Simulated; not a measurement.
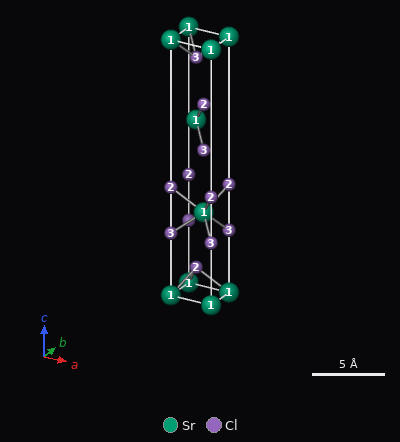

**Figure 1.** The structure (ball-and-stick view of the cell 3 times as large as that of the calculation, set on its symmetry axes, seen slightly off an axis; atoms are numbered from 1 in the order of the input). An atom can appear more than once, as a periodic image. Near neighbours in the periodic cell (some may lie outside the picture): Sr has 6 Cl at 2.92 Å; Cl has 3 Sr at 2.92 Å.

# SrCl2: single-point calculation

System: SrCl2 (R3m, 3 atoms in the cell).
Method: DFT, PBEsol, plane waves, PAW, no spin polarisation.

The structure was built on a prototype by a generator. The geometry comes from this level: r2scan-rvv10. It belongs to a series of runs on one base structure; here: scf.occupations = cold 0.001. Figures and captions count atoms from 1; the log counts them from 0 in places.

Input
```yaml
crystal:
  lattice:
    - [2.0857437711, 1.2042047277, 6.1350482906]
    - [-2.0857437711, 1.2042047277, 6.1350482906]
    - [0.0, -2.4084094554, 6.1350482906]
  atoms:
    - { symbol: Sr, position: [0.0002014277, 0.0002014277, 0.0002014277] }
    - { symbol: Cl, position: [0.4227725669, 0.4227725669, 0.4227725669] }
    - { symbol: Cl, position: [0.2436926721, 0.2436926721, 0.2436926721] }
kpoints:
  mp_grid: { grid: [6, 6, 6] }
hamiltonian:
  xc: pbesol
scf:
  occupations: { method: cold, width: 0.001 }
  n_extra_bands: 4
output:
  forces: true
  stress: true
  eigenvalues: true
```

Launched with:
```bash
dft run input.yaml --threads 4 --pin off --max-ram 3686MiB --backend cpu --events-out ev --progress --plain --runs-dir out
```

Output
```
basis.fft_grid_basis auto: the FFT boxes are laid along the combinations [[1, 0, -1], [0, 1, -1], [0, 0, 1]] of the cell's own vectors, 4.171, 4.171 and 6.591 Å long. The dense box has 30×30×45 points. Along the cell's own vectors, as sized, it would have 45×45×45, 2.25 times as many. Of the 6 symmetry operations that the crystal satisfies within crystal.symmetry.tolerance (time reversal apart; of a slab, those that keep its plane) the dense box along the cell's own vectors carries 6, and the one as laid loses 4 of those. basis.fft_grid_basis: typed keeps the cell's own vectors: state it where this run's energies or levels are differenced outside the engine with another run's, or held beside a run that keeps those vectors.
scf.n_extra_bands = 4 over 12 filled bands (N_el = 24.0): the run solves 16 bands
Engine: dft, aarch64-unknown-linux-gnu
Pseudopotentials: kind: paw
Pseudopotential: Sr, paw, valence charge 10, recommended cutoff 420 eV (normal), Sr.paw
Pseudopotential: Cl, paw, valence charge 7, recommended cutoff 420 eV (normal), Cl.paw
Functional definition: PBEsol
  exchange = pbesol_x
  correlation = pbesol_c
Crystal: 3 atoms, lattice volume = 92.455 Å³
Basis set: ecut = 420 eV, 1779 PW (Γ), FFT grids on a1−a3, a2−a3, a3, exchange–correlation on 60×60×90 points (8 copies of the dense FFT grid, shifted against one another)
Bands: 16, of which v1, the nominal top of the filled ones, is band 12 counted from 1 (11 counted from 0)
Symmetry: 6 space group operations
Space group: R3m (ITA 160), of the structure as read, at distance tolerance 4.5e-5 Å
k-points: 32 of 216 (time reversal used)
Non-local potential: Sr, projectors of the file, l = 0: 3, l = 1: 2, l = 2: 2
Non-local potential: Cl, projectors of the file, l = 0: 2, l = 1: 2, l = 2: 2
PAW form: soft (Blöchl's): semilocal exchange-correlation on the pseudo side does not see the compensation charge
PAW frozen core: Sr, regenerated for the run's functional, and the local potential with it (the file was generated under x = pbe(κ = 0.804, μ = 0.2195149727645171), c = pbe(β = 0.06672455060314922))
PAW frozen core: Cl, regenerated for the run's functional, and the local potential with it (the file was generated under x = pbe(κ = 0.804, μ = 0.2195149727645171), c = pbe(β = 0.06672455060314922))
PAW one-centre angular grid: Sr, 110 points (default); XC on 64 Gauss nodes
PAW one-centre angular grid: Cl, 110 points (default); XC on 64 Gauss nodes
Initial density: superposition of atomic densities (neutral atoms: chi_scale 0, normalization atom), corrected by the library's trained network
Initial wavefunctions: pseudopotential atomic-orbital guess
Functional: x = pbesol(κ = 0.804, μ = 0.12345679012345678), c = pbesol(β = 0.046)
SCF iter   1: F=—  HF=-5620.705380 eV  |F-HF|=—  |Δ(HF+E_count)|=         —  Δρ=3.76e-3  dr2=2.51e-2  ethr=1.77e-3  ⟨swp⟩=10.3  Hψ=3836  notcnv=0
preconditioner: auto → none  [insulator: Δε(μ)=4.064 eV  Ē_g=13.577 eV  σ=0.001 eV  W_gap=1.00  n_scr=16 (ndim 8)  ℏωp=18.1 eV  f_vac=0.078  D(μ)=0.00/eV (n_scr^D=0)  ε∞_Penn≈2.8]
SCF iter   2: F=—  HF=-5620.700405 eV  |F-HF|=—  |Δ(HF+E_count)|=   4.97e-3  S|Δr|=    0.00e0  Δρ=1.49e-3  dr2=3.08e-3  ethr=1.05e-4  ⟨swp⟩=3.0  Hψ=1207  notcnv=0
SCF iter   3: F=—  HF=-5620.699700 eV  |F-HF|=—  |Δ(HF+E_count)|=   7.05e-4  S|Δr|=    0.00e0  Δρ=5.85e-4  dr2=2.18e-4  ethr=1.28e-5  ⟨swp⟩=3.1  Hψ=931  notcnv=0
SCF iter   4: F=—  HF=-5620.699772 eV  |F-HF|=—  |Δ(HF+E_count)|=   7.19e-5  S|Δr|=    0.00e0  Δρ=2.04e-4  dr2=2.87e-5  ethr=9.08e-7  ⟨swp⟩=2.2  Hψ=841  notcnv=0
SCF iter   5: F=—  HF=-5620.699782 eV  |F-HF|=—  |Δ(HF+E_count)|=   9.55e-6  S|Δr|=    0.00e0  Δρ=3.23e-5  dr2=4.55e-7  ethr=1.20e-7  ⟨swp⟩=2.5  Hψ=871  notcnv=0
SCF iter   6: F=-5620.699783 eV  HF=-5620.699783 eV  |F-HF|=3.16e-8  |Δ(HF+E_count)|=   1.07e-6  S|Δr|=    0.00e0  Δρ=5.46e-6  dr2=1.90e-8  ethr=4.17e-10  ⟨swp⟩=6.9  Hψ=2737  notcnv=0
SCF 1 converged in 6 iterations: F = -5620.699783 eV  dr2 = 1.90e-8
  greatest PAW one-centre occupation: 0.987 electrons in one spin orbital (limit 2), on the Sr atom at site 0 (counted from 0), in its partial waves of l = 0
```

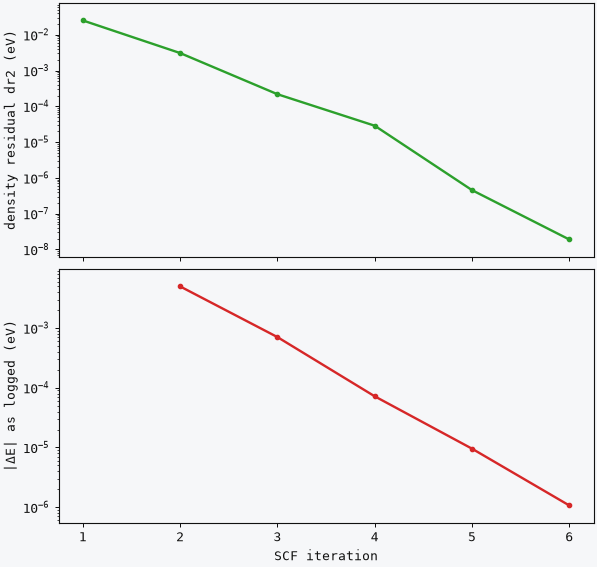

**Figure 2.** Convergence of the self-consistent field: density residual dr2 and size of the energy change against the SCF iteration. The residual falls at every step.

```
SCF converged after 6 iterations
Stability not checked: this state was not tested for a lower state beside it, because cold or Methfessel-Paxton smearing, or corrected tetrahedra, fill the levels in a way that the test cannot read (fill_not_monotonic; see scf.lower_state_search)
Free energy (F): -5620.699783 eV
Harris-Foulkes:  -5620.699783 eV  (|F-HF|=3.16e-8)
Internal energy: -5620.699783 eV  (E = F + TS)
E sigma→0 (E₀):  -5620.699783 eV
Fermi energy:    4.498843 eV
Step filling:    the computed levels leave a gap of 4.1574 eV = 4157.4 smearing widths at the electron count; against every level under it full and every level over it empty, smearing changes F+E_penalty+E_count by +0.00e0 meV and its σ→0 estimate by +0.00e0 meV
--- Per-component energies (eV) ---
  E_band       = -168.589697
  E_kinetic    = 567.068623
  E_local      = -1304.005168  (includes V_loc(G=0)·N_el)
  E_nonlocal   = 261.191373
  E_hartree    = 374.122860
  E_xc         = -384.067226
  E_vxc        = -404.817004  (∫ρ·V_xc dr)
  E_paw        = -3928.105644  (= ΣΔE_a)
  E_vpaw       = -36.273297  (= ΣTr[D̂ρ^β])
  E_aug_tail   = 0.000186  (compensation charges beyond the density's cutoff)
  E_ewald      = -1207.195998
  E_core_change = 0.291212  (= ΣΔE_core)
  E_smearing   = -0.000000  (= −TS)
  E_closure    = 0.000000  (closes the sum)
  Σ components = -5620.699783   (vs F -5620.699783, Δ=0.00e0)
--- Forces (eV/Å), atoms counted from 1 ---
  atom   1  Sr    -0.00000000     0.00000000    -0.00065572
  atom   2  Cl    -0.00000000     0.00000000    -0.16966169
  atom   3  Cl    -0.00000000    -0.00000000     0.17039317
  max |Σ_I F_I| component: 7.58e-5 eV/Å
--- Stress (GPa, compression-positive) ---
       -0.412499       0.000000      -0.000000
        0.000000      -0.412499      -0.000000
        0.000000      -0.000000      -0.486814
  P = ⅓ Tr σ = -0.4373 GPa (-4.373 kbar)
--- Band table (eV; the first three rows and the last of 32) ---
  k-point 0: bands = ["-30.7474", "-13.0140", "-12.7434", "-12.7434", "-10.8925", "-10.0398", "-0.3179", "1.2065", "1.2065", "1.3273", "1.3273", "2.4194", "6.5769", "8.5701", "8.8310", "8.8310"]
  k-point 1: bands = ["-30.7432", "-12.9602", "-12.8867", "-12.7588", "-10.7351", "-10.1167", "-0.1587", "0.8496", "1.2030", "1.2275", "1.2722", "2.3167", "7.1086", "8.1291", "9.0404", "9.1057"]
  k-point 2: bands = ["-30.7348", "-13.1255", "-12.8432", "-12.7893", "-10.4668", "-10.2781", "0.0538", "0.3857", "1.0160", "1.0393", "1.3532", "2.1426", "6.9466", "8.9775", "9.3741", "9.8604"]
  k-point 31: bands = ["-30.7474", "-13.0358", "-12.7435", "-12.7435", "-10.7089", "-10.2246", "0.4107", "1.0731", "1.0731", "1.3609", "1.4816", "1.4816", "7.3739", "8.1978", "8.6976", "8.6976"]
```

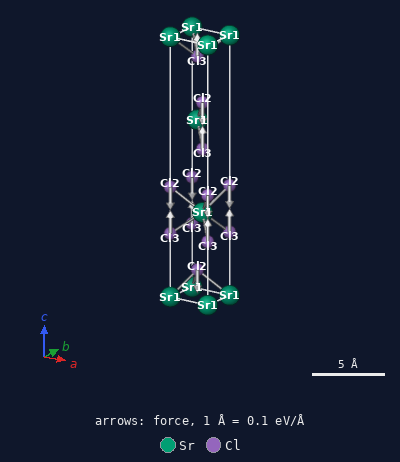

**Figure 3.** Forces on the atoms as white arrows (ball-and-stick view of the cell 3 times as large as that of the calculation, set on its symmetry axes, seen slightly off an axis; atoms are numbered from 1 in the order of the input). The largest act on Cl2, Cl3 (0.17 eV/Å). The geometry is not a stationary point of this energy.

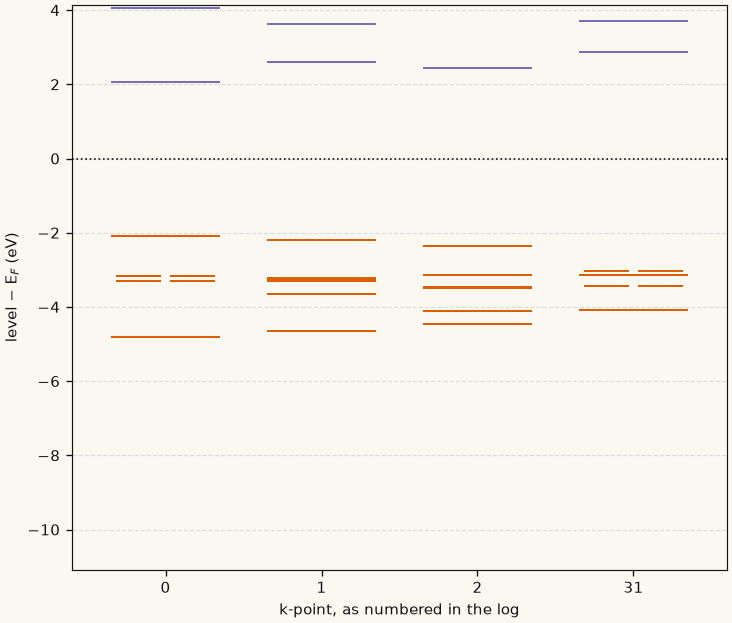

**Figure 4.** Kohn–Sham levels near the Fermi level (dotted) at the few k-points that the log prints; levels within 0.02 eV of each other stand side by side. Among these points the highest filled and lowest empty levels are 4.16 eV apart, which is the gap on the mesh.

Summary

```csv
quantity,value
outcome,converged
space group (tolerance 0.01 Å),R3m (160)
electrons treated,24
free energy,−5620.6998 eV
Fermi energy,4.499 eV
gap on the k-point mesh,4.16 eV
pressure,−0.44 GPa
largest force (length of the vector),0.170 eV/Å
hardware,"4 threads of Arm Neoverse V2, 112 GiB of memory available, shared host"
wall time,1.1 s (CPU time 4.1 s)
peak memory,0.39 GiB
```

Remarks

Settings chosen away from the usual ones: scf.occupations = cold 0.001.
